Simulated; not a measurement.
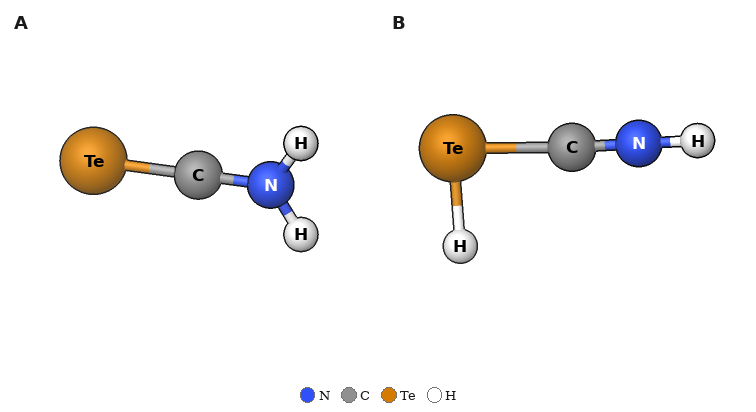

2 stationary structures of one formula. State: charge +1, singlet. Geometries: PBE0-D4/def2-TZVP. Electronic energies: RHF-CCSD(T) (frozen core)/def2-TZVPP, without zero-point energy. No frequency run is at hand to confirm each as a minimum.

Which is lowest in energy, and by how much?

A is lowest; B lies 0.153 eV above it.

Give E(B) − E(A) in eV at these levels too: PBE0-D4/def2-TZVP; PBE0-D4/def2-TZVPP; ωB97M-V/def2-TZVPP; r2SCAN-D4/def2-TZVPP; PBE-D4/def2-TZVPP; B3LYP-D4/def2-TZVPP; RHF-CCSD(T) (frozen core)/def2-TZVPP.

```
                               level  E(B) − E(A) (eV)
                   PBE0-D4/def2-TZVP            +0.187
                  PBE0-D4/def2-TZVPP            +0.198
                  ωB97M-V/def2-TZVPP            −0.022
                r2SCAN-D4/def2-TZVPP            +0.272
                   PBE-D4/def2-TZVPP            +0.315
                 B3LYP-D4/def2-TZVPP            +0.152
RHF-CCSD(T) (frozen core)/def2-TZVPP            +0.153
```

Run times: 14 timed runs behind this (inputs of 5 atoms) took 1.1 to 17 s of wall time each (median 2 s), on 2 threads of Intel Xeon. The hosts were shared, so the times are rough. The program was a development build.
